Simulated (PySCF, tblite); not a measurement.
# C3H12OSi2: a rotation path, then NMR shifts on frames, part 2 of 2

tblite 0.8.0 and PySCF 2.14.0. Atoms count from 0.

### Step 6. Nuclear shieldings: image 6, PBE0/pcSseg-1

What the job is given:

```
{"job": {"kind": "nmr", "xc": "PBE0", "basis": "pcSseg-1", "pop": false}, "charge": 0, "multiplicity": 1}
C      2.466000    -0.859300    -0.316900
O      1.110900    -1.218700    -0.299300
C      0.234300    -0.273700    -0.894200
C     -0.441700     0.585000     0.165900
Si    -0.721100    -0.578500     1.657900
Si    -2.000100     1.436400    -0.507700
H      2.647700     0.121100     0.139600
H      2.997700    -1.623200     0.247500
H      2.846700    -0.846200    -1.346200
H     -0.516800    -0.872000    -1.419100
H      0.768400     0.327700    -1.640300
H      0.256200     1.368500     0.481100
H     -1.685100     0.074900     2.553700
H     -1.278000    -1.840200     1.181200
H      0.510100    -0.808500     2.411900
H     -1.652400     2.254500    -1.678200
H     -2.555500     2.321800     0.516100
H     -2.995900     0.436800    -0.904400
```

With the program's defaults for keys left out, this is: GIAO PBE0/pcSseg-1 NMR shielding, non-relativistic, gas phase.

Standard output:

```text
coarse grid: 15032 points
cycle   1  E = -775.0882924461  dE =  2.948e-01  |g| = 5.521e-01  |ddm| = 3.583e+00
cycle   2  E = -775.0268141783  dE =  6.148e-02  |g| = 7.931e-01  |ddm| = 1.238e+00
cycle   3  E = -775.1482689546  dE = -1.215e-01  |g| = 7.310e-02  |ddm| = 8.298e-01
cycle   4  E = -775.1489901498  dE = -7.212e-04  |g| = 3.269e-02  |ddm| = 6.555e-02
cycle   5  E = -775.1492277549  dE = -2.376e-04  |g| = 8.126e-03  |ddm| = 3.332e-02
cycle   6  E = -775.1492433806  dE = -1.563e-05  |g| = 1.835e-03  |ddm| = 9.382e-03
cycle   7  E = -775.1492441737  dE = -7.931e-07  |g| = 3.691e-04  |ddm| = 1.726e-03
final grid: 133152 points
cycle   8  E = -775.1946685098  dE = -2.278e-05  |g| = 1.043e-02  |ddm| = 2.243e-02
cycle   9  E = -775.1946469199  dE =  2.159e-05  |g| = 1.503e-02  |ddm| = 1.651e-02
cycle  10  E = -775.1946894837  dE = -4.256e-05  |g| = 1.214e-03  |ddm| = 1.023e-02
cycle  11  E = -775.1946898081  dE = -3.244e-07  |g| = 1.668e-04  |ddm| = 1.312e-03
cycle  12  E = -775.1946898137  dE = -5.658e-09  |g| = 5.456e-05  |ddm| = 2.214e-04
cycle  13  E = -775.1946898143  dE = -6.105e-10  |g| = 2.219e-05  |ddm| = 6.741e-05
converged SCF energy = -775.1946898143

GIAO shielding tensors (ppm)
atom      isotropic    diamagn.    paramagn.     s11        s22        s33       span
  0 C      128.171     244.143    -115.972     93.090    108.397    183.027     89.937
  1 O      302.513     397.971     -95.458    232.307    315.619    359.612    127.305
  2 C      112.260     247.281    -135.022     78.672     97.272    160.835     82.163
  3 C      182.177     258.123     -75.946    158.852    184.414    203.264     44.411
  4 Si     423.383     880.372    -456.989    393.279    411.711    465.158     71.879
  5 Si     422.775     880.084    -457.309    394.790    400.397    473.137     78.347
  6 H       28.271      30.773      -2.502     24.055     26.574     34.183     10.128
  7 H       28.045      28.696      -0.652     24.008     25.412     34.714     10.706
  8 H       28.306      28.674      -0.368     24.039     25.817     35.062     11.024
  9 H       27.858      32.459      -4.601     22.131     29.264     32.180     10.049
 10 H       28.304      32.804      -4.500     23.412     29.434     32.067      8.655
 11 H       30.475      33.982      -3.508     26.400     29.234     35.789      9.388
 12 H       28.020      29.795      -1.775     24.304     26.427     33.328      9.024
 13 H       27.949      30.132      -2.182     24.951     25.911     32.986      8.035
 14 H       27.702      30.146      -2.444     23.522     26.747     32.836      9.313
 15 H       27.871      29.003      -1.133     24.101     25.885     33.626      9.524
 16 H       27.825      29.005      -1.181     24.317     25.721     33.436      9.119
 17 H       28.014      29.242      -1.229     24.522     26.426     33.093      8.571
```

Run time: 26 s. Hardware: 1 thread of Intel Xeon 6975P-C, shared host; peak memory 0.83 GiB.

In short: δ C2 74.7, C0 58.8, C3 4.7, O1 33.6, H14 4.02, H16 3.89 ppm.

### Step 7. NMR shieldings: image 8, PBE0/pcSseg-1

What the job is given:

```
{"job": {"kind": "nmr", "xc": "PBE0", "basis": "pcSseg-1", "pop": false}, "charge": 0, "multiplicity": 1}
C      2.388100    -0.767900    -0.209000
O      1.115900    -1.299100    -0.471600
C      0.188700    -0.362700    -0.986500
C     -0.400700     0.523000     0.103800
Si    -0.671900    -0.595100     1.630300
Si    -1.943700     1.439300    -0.514600
H      2.358800     0.022400     0.549200
H      2.995800    -1.592500     0.159600
H      2.839700    -0.362500    -1.123500
H     -0.597900    -0.976600    -1.434500
H      0.656500     0.229400    -1.787400
H      0.342400     1.280400     0.375800
H     -1.488900     0.158000     2.589800
H     -1.371500    -1.809200     1.220600
H      0.589500    -0.928400     2.293200
H     -1.622700     2.154700    -1.755900
H     -2.367500     2.408400     0.495800
H     -3.019400     0.484700    -0.786800
```

With the program's defaults for keys left out, this is: GIAO PBE0/pcSseg-1 NMR shielding, non-relativistic, gas phase.

Standard output:

```text
coarse grid: 15032 points
cycle   1  E = -775.0899385280  dE =  2.988e-01  |g| = 5.505e-01  |ddm| = 3.582e+00
cycle   2  E = -775.0288791630  dE =  6.106e-02  |g| = 7.913e-01  |ddm| = 1.256e+00
cycle   3  E = -775.1496834833  dE = -1.208e-01  |g| = 7.511e-02  |ddm| = 8.424e-01
cycle   4  E = -775.1504446950  dE = -7.612e-04  |g| = 3.349e-02  |ddm| = 6.802e-02
cycle   5  E = -775.1506950022  dE = -2.503e-04  |g| = 8.305e-03  |ddm| = 3.440e-02
cycle   6  E = -775.1507112521  dE = -1.625e-05  |g| = 1.794e-03  |ddm| = 9.604e-03
cycle   7  E = -775.1507120155  dE = -7.634e-07  |g| = 3.751e-04  |ddm| = 1.765e-03
final grid: 133152 points
cycle   8  E = -775.1967007326  dE = -2.988e-05  |g| = 1.092e-02  |ddm| = 2.668e-02
cycle   9  E = -775.1966759602  dE =  2.477e-05  |g| = 1.591e-02  |ddm| = 1.772e-02
cycle  10  E = -775.1967237758  dE = -4.782e-05  |g| = 1.255e-03  |ddm| = 1.111e-02
cycle  11  E = -775.1967241192  dE = -3.434e-07  |g| = 1.975e-04  |ddm| = 1.391e-03
cycle  12  E = -775.1967241274  dE = -8.242e-09  |g| = 6.201e-05  |ddm| = 2.660e-04
cycle  13  E = -775.1967241282  dE = -7.858e-10  |g| = 2.534e-05  |ddm| = 7.861e-05
converged SCF energy = -775.1967241282

GIAO shielding tensors (ppm)
atom      isotropic    diamagn.    paramagn.     s11        s22        s33       span
  0 C      129.759     245.864    -116.105     92.940    114.228    182.110     89.170
  1 O      296.243     396.375    -100.132    230.239    310.720    347.769    117.530
  2 C      112.188     246.869    -134.681     79.048     98.756    158.761     79.713
  3 C      183.619     259.002     -75.383    161.135    184.519    205.204     44.069
  4 Si     423.235     880.557    -457.322    391.643    411.405    466.659     75.016
  5 Si     422.611     880.235    -457.623    394.753    400.749    472.332     77.579
  6 H       28.160      31.517      -3.357     23.952     27.047     33.481      9.529
  7 H       27.999      28.793      -0.794     24.059     25.251     34.688     10.629
  8 H       28.690      29.305      -0.615     24.785     26.093     35.191     10.406
  9 H       27.860      32.188      -4.328     22.209     29.094     32.278     10.070
 10 H       28.172      32.343      -4.171     22.897     28.984     32.636      9.739
 11 H       30.507      34.390      -3.883     25.933     29.834     35.754      9.821
 12 H       28.018      29.825      -1.807     24.359     26.312     33.383      9.024
 13 H       27.989      30.082      -2.094     25.089     25.629     33.249      8.160
 14 H       27.730      30.137      -2.408     23.355     27.108     32.727      9.372
 15 H       27.880      29.071      -1.191     24.105     25.908     33.626      9.521
 16 H       27.803      29.038      -1.235     24.296     25.653     33.461      9.165
 17 H       28.022      29.282      -1.260     24.437     26.460     33.169      8.732
```

Run time: 24 s. Hardware: 1 thread of Intel Xeon 6975P-C, shared host; peak memory 0.84 GiB.

This run: δ C2 74.7, C0 57.2, C3 3.3, O1 39.8, H14 3.99, H16 3.91 ppm.

### Step 8. Side by side: NMR shifts

Shifts (ppm) of some atoms, chosen among heavy atoms and hydrogens apart, with basis size and wall time:

| frame | C0 | C3 | H10 | H9 | O1 | Si5 | Si4 | functions | time |
| --- | --- | --- | --- | --- | --- | --- | --- | --- | --- |
| image 0 | 60.3 | 5.8 | 3.89 | 2.94 | 43.7 | -73.2 | -74.1 | 176 | 29 s |
| image 2 | 59.7 | 6.7 | 3.50 | 3.50 | 36.6 | -74.0 | -73.0 | 176 | 25 s |
| image 4 | 60.0 | 6.9 | 3.36 | 3.89 | 27.0 | -74.5 | -73.5 | 176 | 26 s |
| image 6 | 58.8 | 4.7 | 3.41 | 3.86 | 33.6 | -73.6 | -74.2 | 176 | 26 s |
| image 8 | 57.2 | 3.3 | 3.54 | 3.86 | 39.8 | -73.5 | -74.1 | 176 | 24 s |

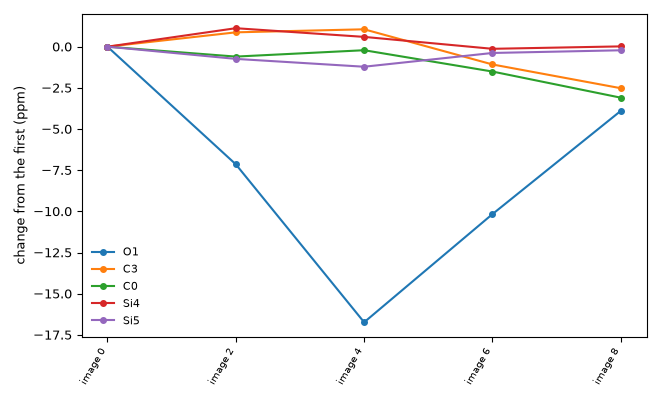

How five of the tabulated atoms move from run to run.

### Step 9. Results

What follows sums up all 2 parts.

| quantity | value |
| --- | --- |
| barrier | 0.112 eV (2.6 kcal/mol) at image 4 |
| end to end (GFN2-xTB) | 0.027 eV |
| ¹³C shifts against TMS (PBE0/pcSseg-1, image 0) | 75.5, 60.3, 5.8 ppm |
| ¹H shifts against TMS (PBE0/pcSseg-1, image 0) | 4.15, 3.91, 3.89, 3.89, 3.85, 3.71, 3.67, 3.55, 3.48, 3.23, 2.94, 1.04 ppm |
| ¹⁷O shifts against H2O (PBE0/pcSseg-1, image 0) | 43.7 ppm |
| ²⁹Si shifts against TMS (PBE0/pcSseg-1, image 0) | -73.2, -74.1 ppm |
| surface potential, least and greatest | -1.07 V and 0.87 V |
| range of the shift of O1 | 27.0 to 43.7 ppm |

**Reading.** Along the band the dihedral turns by 109°, and the top (dihedral 230°) lies 2.6 kcal/mol above the start (GFN2-xTB, rough), so at room temperature this motion is fast. Ends this close can change order at a higher level. The top was not checked by a frequency run. Shifts at one fixed geometry are not the observed spectrum, which averages over the motion. In the first frame run (image 0): The widest tensor belongs to C0: span 91 ppm, with a paramagnetic part of -116 ppm. Across the 5 runs the shift of O1 moves most, between 27.0 (image 4) and 43.7 ppm (image 0).
